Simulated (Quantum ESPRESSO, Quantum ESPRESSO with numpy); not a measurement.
# KScSe2 (invented, CuAu-ordered zincblende type): band edges, effective masses and transport, part 5 of 6

How do electrons and holes move in KScSe2 (invented, CuAu-ordered zincblende type)? Find the band edges, their curvature and the transport coefficients against doping.

Quantum ESPRESSO 7.5; DFT PBE, scalar-relativistic, plane waves, SG15 norm-conserving pseudopotentials.

So far, gap on the ground-state mesh (eV): step 2 (a first look on a coarse mesh) 1.46; step 3 (relaxing the structure) 2.28. The relaxed cell has a = 4.313, c = 7.647 Å (conventional setting).

## (7) Curvature at the band edges

Central differences along 13 directions give the curvature at each extremum. Two step lengths are used, which the caption names.

Contents of bands.in:

```
&control
  verbosity = 'high'
   calculation = 'bands'
   prefix = 'x'
   outdir = './tmp'
   pseudo_dir = './pseudo'
/
&system
  nbnd = 26
   ibrav = 0
   nat = 4
   ntyp = 3
   ecutwfc = 60.0
   occupations = 'fixed'
/
&electrons
  diago_full_acc = .true.
  diago_thr_init = 1.0d-9
   conv_thr = 1.0d-12
   mixing_beta = 0.7
   electron_maxstep = 100
/
ATOMIC_SPECIES
 K      39.0983  K.upf
 Sc     44.9559  Sc.upf
 Se     78.9710  Se.upf
CELL_PARAMETERS angstrom
     4.312750582    0.000000000    0.000000000
     0.000000000    4.312750582    0.000000000
     0.000000000    0.000000000    7.646644266
ATOMIC_POSITIONS crystal
 K      0.000000000   0.000000000   0.000000000
 Sc     0.500000000   0.500000000   0.500000000
 Se     0.000000000   0.500000000   0.311434223
 Se     0.500000000   0.000000000   0.688565777
K_POINTS crystal
 212
  -0.500000000 -0.500000000 -0.500000000 1
  -0.472544177 -0.500000000 -0.500000000 1
  -0.500000000 -0.472544177 -0.500000000 1
  -0.500000000 -0.500000000 -0.451319951 1
  -0.480585801 -0.480585801 -0.500000000 1
  -0.480585801 -0.519414199 -0.500000000 1
  -0.480585801 -0.500000000 -0.465578007 1
  -0.480585801 -0.500000000 -0.534421993 1
      [... 204 more points cut here ...]
```

The run is started by

```sh
> OMP_NUM_THREADS=1 mpirun -n 4 pw.x -nk 4 -in bands.in > bands.out
```

Log:

```text
[banner, memory and clock lines left out]
Program PWSCF v.7.5

     Atomic positions and unit cell read from directory:
     ./tmp/x.save/

     Message from routine setup:
     using ibrav=0 with symmetry is DISCOURAGED, use correct ibrav instead

     G-vector sticks info

     bravais-lattice index     =            0
     lattice parameter (alat)  =       8.1499  a.u.
     unit-cell volume          =     959.7899 (a.u.)^3
     number of atoms/cell      =            4
     number of atomic types    =            3
     number of electrons       =        32.00
     number of Kohn-Sham states=           26
     kinetic-energy cutoff     =      60.0000  Ry
     charge density cutoff     =     240.0000  Ry
     Exchange-correlation= PBE
                           (   1   4   3   4   0   0   0)

     celldm(1)=   8.149917  celldm(2)=   0.000000  celldm(3)=   0.000000
     celldm(4)=   0.000000  celldm(5)=   0.000000  celldm(6)=   0.000000

     crystal axes: (cart. coord. in units of alat)
               a(1) = (   1.000000   0.000000   0.000000 )
               a(2) = (   0.000000   1.000000   0.000000 )
               a(3) = (   0.000000   0.000000   1.773032 )

     reciprocal axes: (cart. coord. in units 2 pi/alat)
               b(1) = (  1.000000  0.000000  0.000000 )
               b(2) = (  0.000000  1.000000  0.000000 )
               b(3) = (  0.000000  0.000000  0.564006 )

     PseudoPot. # 1 for K  read from file:
     ./pseudo/K.upf
     Pseudo is Norm-conserving, Zval =  9.0
     Using radial grid of  602 points,  6 beta functions with:
                l(1) =   0
                l(2) =   0
                l(3) =   1
                l(4) =   1
                l(5) =   2
                l(6) =   2

     PseudoPot. # 2 for Sc read from file:
     ./pseudo/Sc.upf
     Pseudo is Norm-conserving, Zval = 11.0
     Using radial grid of  602 points,  6 beta functions with:
                l(1) =   0
                l(2) =   0
                l(3) =   1
                l(4) =   1
                l(5) =   2
                l(6) =   2

     PseudoPot. # 3 for Se read from file:
     ./pseudo/Se.upf
     Pseudo is Norm-conserving, Zval =  6.0
     Using radial grid of  602 points,  6 beta functions with:
                l(1) =   0
                l(2) =   0
                l(3) =   1
                l(4) =   1
                l(5) =   2
                l(6) =   2

     atomic species   valence    mass     pseudopotential
     K                 9.00    39.09830     K ( 1.00)
     Sc               11.00    44.95590     Sc( 1.00)
     Se                6.00    78.97100     Se( 1.00)

      8 Sym. Ops. (no inversion) found

   Cartesian axes

     site n.     atom                  positions (alat units)
         1        K      tau(   1) = (   0.0000000   0.0000000   0.0000000  )
         2        Sc     tau(   2) = (   0.5000000   0.5000000   0.8865159  )
         3        Se     tau(   3) = (   0.0000000   0.5000000   0.5521828  )
         4        Se     tau(   4) = (   0.5000000   0.0000000   1.2208491  )

   Crystallographic axes

     site n.     atom                  positions (cryst. coord.)
         1        K      tau(   1) = (  0.0000000  0.0000000  0.0000000  )
         2        Sc     tau(   2) = (  0.5000000  0.5000000  0.5000000  )
         3        Se     tau(   3) = (  0.0000000  0.5000000  0.3114342  )
         4        Se     tau(   4) = (  0.5000000  0.0000000  0.6885658  )

     number of k points=   212
                       cart. coord. in units 2pi/alat
        k(    1) = (  -0.5000000  -0.5000000  -0.2820028), wk =   0.0094340
        k(    2) = (  -0.4725442  -0.5000000  -0.2820028), wk =   0.0094340
        k(    3) = (  -0.5000000  -0.4725442  -0.2820028), wk =   0.0094340
        k(    4) = (  -0.5000000  -0.5000000  -0.2545470), wk =   0.0094340
        k(    5) = (  -0.4805858  -0.4805858  -0.2820028), wk =   0.0094340
        k(    6) = (  -0.4805858  -0.5194142  -0.2820028), wk =   0.0094340
        [...]

                       cryst. coord.
        k(    1) = (  -0.5000000  -0.5000000  -0.5000000), wk =   0.0094340
        k(    2) = (  -0.4725442  -0.5000000  -0.5000000), wk =   0.0094340
        k(    3) = (  -0.5000000  -0.4725442  -0.5000000), wk =   0.0094340
        k(    4) = (  -0.5000000  -0.5000000  -0.4513200), wk =   0.0094340
        k(    5) = (  -0.4805858  -0.4805858  -0.5000000), wk =   0.0094340
        k(    6) = (  -0.4805858  -0.5194142  -0.5000000), wk =   0.0094340
        [...]

     Dense  grid:    60191 G-vectors     FFT dimensions: (  45,  45,  72)

     Dynamical RAM for                 wfc:       2.99 MB

     Dynamical RAM for     wfc (w. buffer):       2.99 MB

     Dynamical RAM for           str. fact:       2.76 MB

     Dynamical RAM for           local pot:       0.00 MB

     Dynamical RAM for          nlocal pot:       8.28 MB

     Dynamical RAM for                qrad:       3.73 MB

     Dynamical RAM for          rho,v,vnew:       6.09 MB

     Dynamical RAM for           G-vectors:       3.90 MB

     Dynamical RAM for          h,s,v(r/c):       0.12 MB

     Dynamical RAM for          <psi|beta>:       0.03 MB

     Dynamical RAM for                 psi:       5.98 MB

     Dynamical RAM for                hpsi:       5.98 MB

     Dynamical RAM for      wfcinit/wfcrot:       5.99 MB

     The potential is recalculated from file :
     ./tmp/x.save/charge-density

     Starting wfcs are random

     Band Structure Calculation
     Davidson diagonalization with overlap

     Computing kpt #:     1  of    53 on this pool

     Computing kpt #:     2  of    53 on this pool

     Computing kpt #:     3  of    53 on this pool

     Computing kpt #:     4  of    53 on this pool

     Computing kpt #:     5  of    53 on this pool

     Computing kpt #:     6  of    53 on this pool

     Computing kpt #:     7  of    53 on this pool

     Computing kpt #:     8  of    53 on this pool

     Computing kpt #:     9  of    53 on this pool

     Computing kpt #:    10  of    53 on this pool

     Computing kpt #:    11  of    53 on this pool

     Computing kpt #:    12  of    53 on this pool

     Computing kpt #:    13  of    53 on this pool

     Computing kpt #:    14  of    53 on this pool

     Computing kpt #:    15  of    53 on this pool

     Computing kpt #:    16  of    53 on this pool

[...]
Computing kpt #:    46  of    53 on this pool

     Computing kpt #:    47  of    53 on this pool

     Computing kpt #:    48  of    53 on this pool

     Computing kpt #:    49  of    53 on this pool

     Computing kpt #:    50  of    53 on this pool

     Computing kpt #:    51  of    53 on this pool

     Computing kpt #:    52  of    53 on this pool

     Computing kpt #:    53  of    53 on this pool

     ethr =  1.00E-09,  avg # of iterations = 64.1

     End of band structure calculation

          k =-0.5000-0.5000-0.2820 (  7568 PWs)   bands (ev):

   -46.2638 -26.6573 -24.9256 -24.8433 -24.8433 -10.2938 -10.2938 -10.0989
    -7.9855  -7.9855   0.4712   1.1220   1.2308   1.9876   1.9876   2.1921
     4.9847   4.9847   5.6366   5.7311   6.3525   8.2885   8.4814   8.4814
    10.4102  10.4102

          k =-0.4725-0.5000-0.2820 (  7576 PWs)   bands (ev):

   -46.2638 -26.6574 -24.9256 -24.8433 -24.8432 -10.2939 -10.2930 -10.0992
    -7.9867  -7.9861   0.4731   1.1247   1.2309   1.9813   1.9821   2.1985
     4.9860   4.9904   5.6423   5.7416   6.3527   8.2798   8.4845   8.4871
    10.3689  10.4123

          k =-0.5000-0.4725-0.2820 (  7576 PWs)   bands (ev):

   -46.2638 -26.6574 -24.9256 -24.8433 -24.8432 -10.2939 -10.2930 -10.0992
    -7.9867  -7.9861   0.4731   1.1247   1.2309   1.9813   1.9821   2.1985
     4.9860   4.9904   5.6423   5.7416   6.3527   8.2798   8.4845   8.4871
    10.3689  10.4123

          k =-0.5000-0.5000-0.2545 (  7588 PWs)   bands (ev):

   -46.2638 -26.6573 -24.9256 -24.8433 -24.8433 -10.2938 -10.2938 -10.0989
    -7.9855  -7.9855   0.4694   1.1176   1.2332   1.9874   1.9874   2.1994
     4.9847   4.9847   5.6345   5.7366   6.3477   8.2698   8.4772   8.4772
    10.4224  10.4224

     [... levels at further points cut ...]
          k =-0.4683-0.5317-0.0317 (  7527 PWs)   bands (ev):

   -46.2638 -26.6574 -24.9256 -24.8431 -24.8431 -10.2930 -10.2930 -10.0995
    -7.9899  -7.9852   0.4103   0.9784   1.3245   1.9692   1.9764   2.4689
     4.9888   5.0010   5.6218   5.9563   6.1512   7.6128   8.3448   8.3512
    10.6347  10.9447

     XML data file, pseudopotentials, collected wavefunctions
```

Run time: 3 min. Hardware: 4 MPI ranks of Arm Neoverse V2, shared host; peak memory 0.08 GiB.

This step gave:

```
gap                             : 2.277 eV
least direct gap at the extrema : 2.509 eV
```

Principal masses from central differences at 0.008 and 0.03 1/Å; none where several bands meet, where no mass tensor could be fitted or where the gap at the point is too small for a parabola; 0.04 and 0.08 1/Å away from Γ, extrapolated to zero step, since the plane-wave count jumps with k. Band extrema:

| band | point | k1 | k2 | k3 | valleys in the zone | degeneracy | E - E_VBM (eV) | direct gap there (eV) | m1 (m_e) | m2 (m_e) | m3 (m_e) | DOS mass of one valley (m_e) | conductivity mass (m_e) | non-parabolicity (1/eV) |
| --- | --- | --- | --- | --- | --- | --- | --- | --- | --- | --- | --- | --- | --- | --- |
| conduction | A | -0.5 | -0.5 | -0.5 | 1 | 2 | 2.277 | 2.792 | - | - | - | - | - | - |
| conduction | Z | 0 | 0 | -0.5 | 1 | 1 | 2.62 | 2.634 | 3.1 | 3.1 | 4.85 | 3.6 | 3.52 | - |
| valence | Γ | 0 | 0 | 0 | 1 | 2 | 0 | 2.708 | - | - | - | - | - | - |
| valence | M | -0.5 | -0.5 | 0 | 1 | 1 | -0.23 | 2.509 | 0.972 | 24.7 | 24.7 | 8.4 | 2.7 | - |

Cartesian directions of the cell. Directional masses, by row:

| band | point | branch from the edge | offset from the edge (eV) | m along 100 (m_e) | m along 010 (m_e) | m along 001 (m_e) | m along 110 (m_e) | m along 101 (m_e) | m along 011 (m_e) | m along 111 (m_e) |
| --- | --- | --- | --- | --- | --- | --- | --- | --- | --- | --- |
| conduction | A | 1 | 0 | 4.85 | 4.85 | - | 2.52 | 9.45 | 9.45 | 3.76 |
| conduction | A | 2 | 0 | 1.06 | 1.06 | - | 1.32 | 2.09 | 2.09 | 1.97 |
| conduction | Z | 1 | 0 | 3.1 | 3.1 | 4.86 | 3.1 | 3.78 | 3.78 | 3.52 |
| valence | Γ | 1 | 0 | 15.7 | 15.7 | 18.4 | 3.16 | 17 | 17 | 4.37 |
| valence | Γ | 2 | 0 | 0.489 | 0.489 | 18.4 | 0.558 | 0.956 | 0.956 | 0.828 |
| valence | M | 1 | 0 | 24.6 | 24.6 | 0.972 | 24.7 | 1.87 | 1.87 | 2.7 |

Band alignment, in eV, zero at the valence-band maximum:

|  | energy (eV) |
| --- | --- |
| conduction A | 2.28 |
| conduction A | 2.28 |
| conduction Z | 2.62 |
| valence Γ | 0.00 |
| valence Γ | 0.00 |
| valence M | -0.23 |

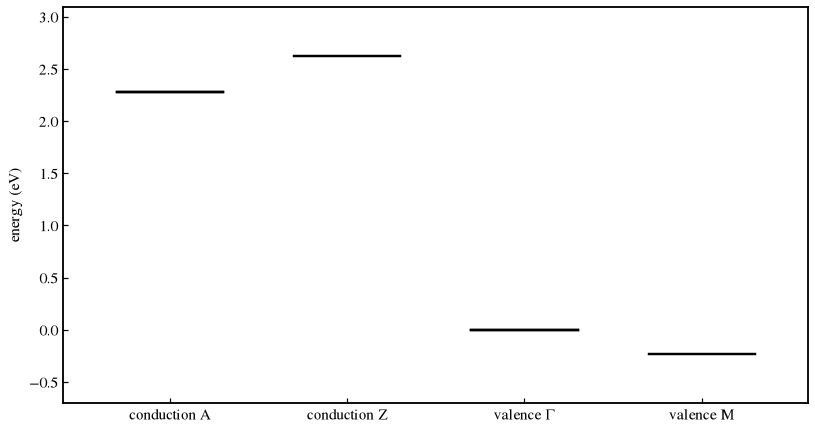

Band alignment.

The refined gap is 2.277 eV, within a few meV of the value on the ground-state mesh.

## (8) Transport from the interpolated bands

The bands are interpolated by star functions and summed on a fine mesh. With rigid bands and one relaxation time τ, the Seebeck coefficient is free of τ and the conductivities scale with it.

This step: DFT PBE, scalar-relativistic, plane waves, SG15 norm-conserving pseudopotentials (Quantum ESPRESSO with numpy post-processing).

This step gave:

```
hole density-of-states mass at 300 K     : 12 m_e, all valleys
electron density-of-states mass at 300 K : 8.04 m_e, all valleys; rough where light
gap used                                 : 2.277 eV
```

(Continued in part 6 of 6.)

[Launcher and loader lines and one remark on files are left out of these logs.]

[Logs are printed without paths, hosts, clocks, repeated set-up lines and the standing remarks that a program may print on its own settings, such as how far it seeks lower states.]

[Hosts, paths, dates, database ids (printed as entryN), source tags and the programs' standing remarks are cut or masked in the printed files.]
